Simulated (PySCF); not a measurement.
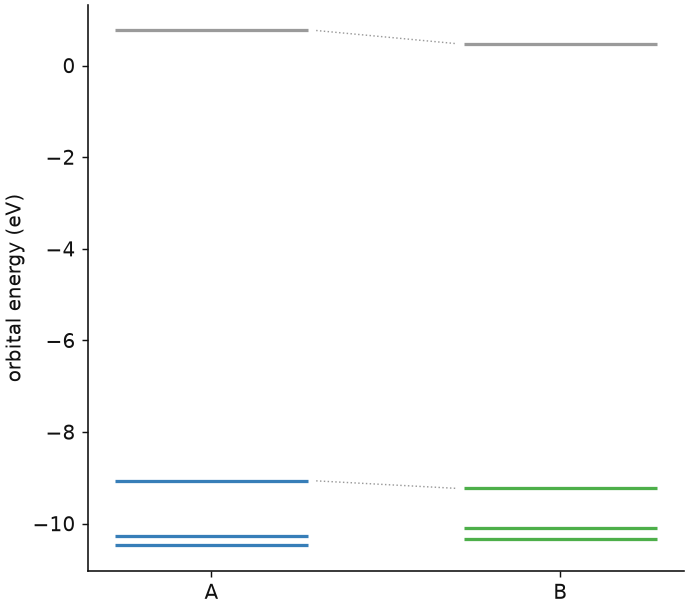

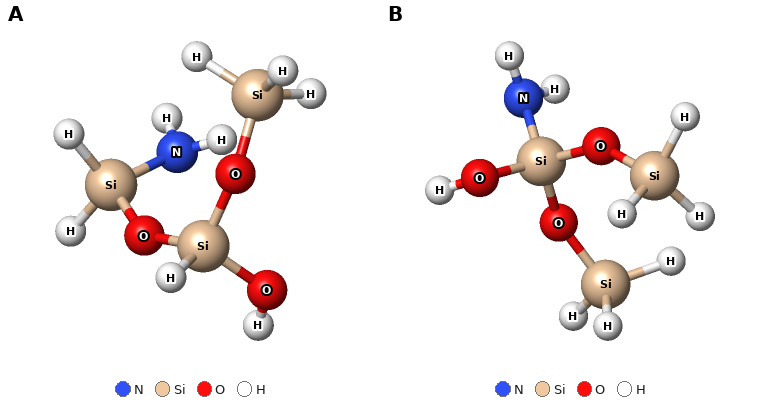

Related molecules: A is Si₃NH₉O₃, SMILES N[SiH2]O[Si@@H](O)O[SiH3]; B is Si₃NH₉O₃, SMILES N[Si](O)(O[SiH3])O[SiH3]. Frontier orbital energies, CAM-B3LYP/def2-SVPD with PySCF 2.14.0, at a GFN2-xTB geometry (no frequency check); drawn are at most three filled levels and, in grey, the LUMO with any level within 0.03 eV of it; dotted lines join the HOMOs and the LUMOs.

What does the change do to the frontier levels?

Answer. From A to B the HOMO falls by 0.16 eV and the LUMO falls by 0.29 eV, so the separation goes from 9.83 to 9.71 eV.

Limits of at least one run: empty levels above zero depend strongly on the basis; one conformer of a flexible molecule; the tight-binding geometry is rougher than a DFT one and adds to the error.

Of two timed runs behind this (TDDFT CAM-B3LYP/def2-SVPD; inputs of 16 atoms), the shorter took 1.8 min of wall time and the longer 1.9 min, on one thread of Arm Neoverse N1. The hosts were shared with other jobs, which can slow a run.
